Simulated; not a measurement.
System: Np with charge +86.5, configuration [He] 2s2 2p2.5 (2p: 2.5 up, 0 down). The calculation used the in-house radial solver at this level: scalar-relativistic Kohn-Sham, PBE, spin-polarised, spherical densities, point nucleus.

```
Z 93
configuration [He] 2s2 2p2.5 2p0
relativity scalar-relativistic
functional pbe,pbe
spin polarised
nucleus point
c 137.035999084
```

Wanted: the radial spin density.

The curve integrates to 2.5 unpaired electrons, held by 2p (+2.5). Its largest value, 46.3 electrons/bohr, lies near r = 0.040 bohr. Regions of the opposite sign are negligible.

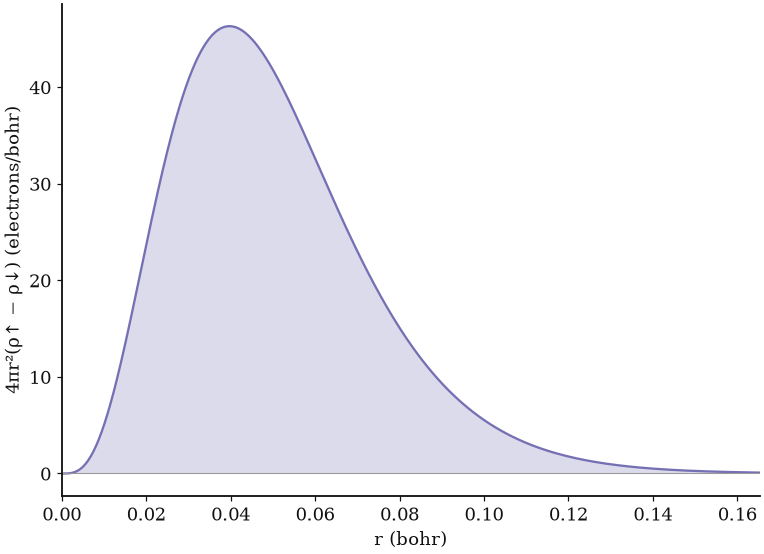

Time and hardware: the run behind this needed 0.1 s on one thread (processor not recorded).
